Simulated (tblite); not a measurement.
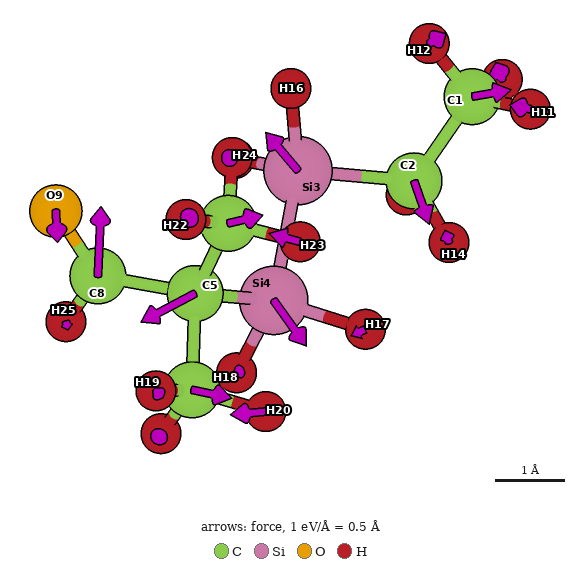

Starting geometry of C$_{6}$H$_{16}$OSi$_{2}$ with the computed forces as purple arrows. A ball-and-stick model, seen from a free direction.

Theory: GFN2-xTB geometry optimisation, gas phase (tblite). 

**What follows when this structure is relaxed?**

It isn't relaxed: the largest force vector, on a C atom, is 2.46 eV/Å. The final displacements have little in common with the starting forces (cosine between the two patterns 0.13). The largest move after the best rigid fit is that of an H atom, 1.91 Å. By element the largest moves are H 1.91 Å, O 1.68 Å, C 0.77 Å, Si 0.39 Å. Some distances before and after: C–Si 1.839 → 1.950 Å, Si–Si 2.210 → 2.321 Å, C–Si 1.864 → 1.913 Å, C–H 1.127 → 1.088 Å. Among the angles between lasting bonds that change: Si–Si–H 105.9° → 120.6°, Si–C–C 111.8° → 101.5°, Si–Si–C 115.9° → 106.8°. Among other motions, groups turn about C–C by about 60°, C–Si by about 50°, C–C by about 50°. Over 202 geometry steps the energy falls by 0.983 eV. The run took 6.7 s on 1 thread of Intel(R) Xeon(R) Processor @ 2.50GHz, with other jobs on the host.
